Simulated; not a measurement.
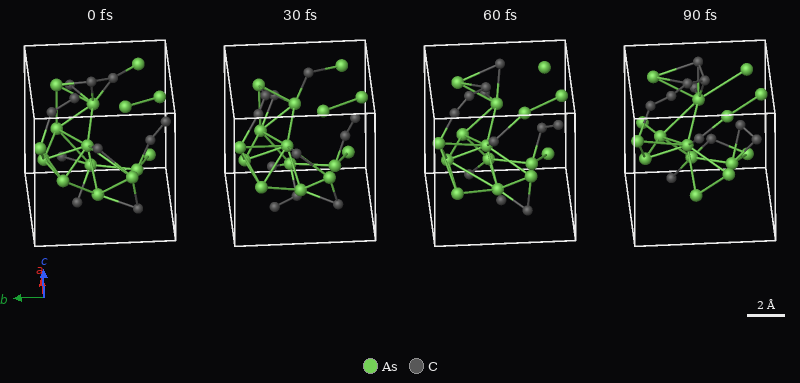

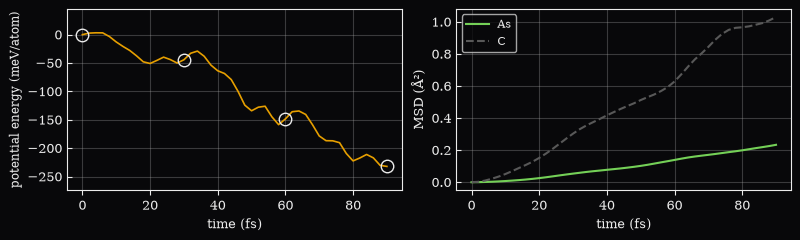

A Born-Oppenheimer molecular dynamics run of an amorphous cell of composition As15C11 (26 atoms in the cell), 90 fs long. It starts from the last geometry of an earlier run, with fresh velocities. Frames and the history of the run. The picture is a ball-and-stick view of the simulation cell, seen from a free direction. Atoms that leave the cell re-enter on the other side. Bonds to atoms that aren't drawn are left out.

Computed with DFT PBE, scalar-relativistic, plane waves, PAW. Settings: plane-wave cutoff 420 eV; k-point mesh 1 × 1 × 1; Fermi-Dirac smearing 0.248 eV; set temperature 2880 K; time step 2 fs.

The input:
```yaml
crystal:
  lattice:
    - [7.267348, 0.081347, 0.221867]
    - [0.081347, 7.68651, -0.054249]
    - [0.221867, -0.054249, 8.028222]
  atoms:
    - { symbol: As, position: [0.7149615089, 0.7879673646, 0.4987536502] }
    - { symbol: As, position: [0.3995071771, 0.9028768251, 0.4418392055] }
    - { symbol: As, position: [0.0798552993, 0.7881030643, 0.4523295725] }
    - { symbol: As, position: [0.3581327474, 0.0789444635, 0.9201486977] }
    - { symbol: As, position: [0.7452787439, 0.5460384217, 0.1861827659] }
    - { symbol: As, position: [0.8931055883, 0.1181508851, 0.1613073735] }
    - { symbol: As, position: [0.8866975992, 0.1949646921, 0.8803222364] }
    - { symbol: As, position: [0.2044431446, 0.5324629643, 0.2623051791] }
    - { symbol: As, position: [0.0869997909, 0.9502398851, 0.7098204962] }
    - { symbol: As, position: [0.5618759502, 0.2294163949, 0.2388593847] }
    - { symbol: As, position: [0.0601394633, 0.2972810062, 0.4699554202] }
    - { symbol: As, position: [0.3364656744, 0.5957235726, 0.5729652388] }
    - { symbol: As, position: [0.6968294021, 0.7893112119, 0.8512222302] }
    - { symbol: As, position: [0.6983236044, 0.5304078938, 0.6898796267] }
    - { symbol: As, position: [0.1670406593, 0.3367610564, 0.9639898358] }
    - { symbol: C, position: [0.1014242637, 0.5390702223, 0.6830347778] }
    - { symbol: C, position: [0.3460799935, 0.6867305313, 0.9444410359] }
    - { symbol: C, position: [0.5562538288, 0.1338509526, 0.4705268855] }
    - { symbol: C, position: [0.5580799457, 0.023454662, 0.609172865] }
    - { symbol: C, position: [0.7001092857, 0.3868936097, 0.886566393] }
    - { symbol: C, position: [0.9598039806, 0.7363321817, 0.1374465144] }
    - { symbol: C, position: [0.5066401898, 0.6593549645, 0.0331318057] }
    - { symbol: C, position: [0.9662358114, 0.6773235254, 0.6939291232] }
    - { symbol: C, position: [0.6056329853, 0.5480875804, 0.9184724482] }
    - { symbol: C, position: [0.2418058403, 0.8554309361, 0.9023208164] }
    - { symbol: C, position: [0.0994794443, 0.2544262545, 0.199703821] }
  symmetry: { detect: false }
basis:
  ecutwfc: 420
  xc_grid: 1
kpoints:
  mp_grid: { grid: [1, 1, 1], shift: [0.25, 0.25, 0.25] }
hamiltonian:
  xc: pbe
scf:
  occupations: { method: fermi_dirac, width: 0.2482 }
  lower_state_search: "off"
  convergence: { dr2_threshold: 1.0e-05 }
output:
  forces: true
  stress: true
md:
  timestep: 2.0
  n_steps: 45
  ensemble: nvt_langevin
  friction: 0.03
  temperature: 2880.0
  initial_velocities: maxwell_boltzmann
  seed: 36079
```

Command:
```bash
dft run input.yaml --threads 2 --pin off --max-ram 5120MiB --backend cpu --events-out ev --progress --plain --runs-dir out
```

What happens in this trajectory?

Over the second half the temperature averages 2878 K (spread ±216 K). The potential energy still changes at the end, so equilibrium isn't shown. The potential energy in the second half lies on average 170 meV per atom below the first frame. The mean pressure there is 6.5 GPa. Root-mean-square distances from the starting positions over the second half, with the common drift of all atoms taken out: C 0.88 Å, As 0.40 Å. The run lasts only 90 fs, too short to tell vibration from diffusion. Bond changes: 8 As–C bonds break between 32 fs and 88 fs; 6 As–C bonds form between 62 fs and 86 fs; one C–C bond forms at about 66 fs; one As–As bond breaks at about 72 fs.

Limits of the set-up: the periodic images lie only 7.3 Å apart, so the values are limited by the cell's size.

The run took 6.4 min on 2 threads of Arm Neoverse N1 (shared host), peak memory 0.77 GiB.
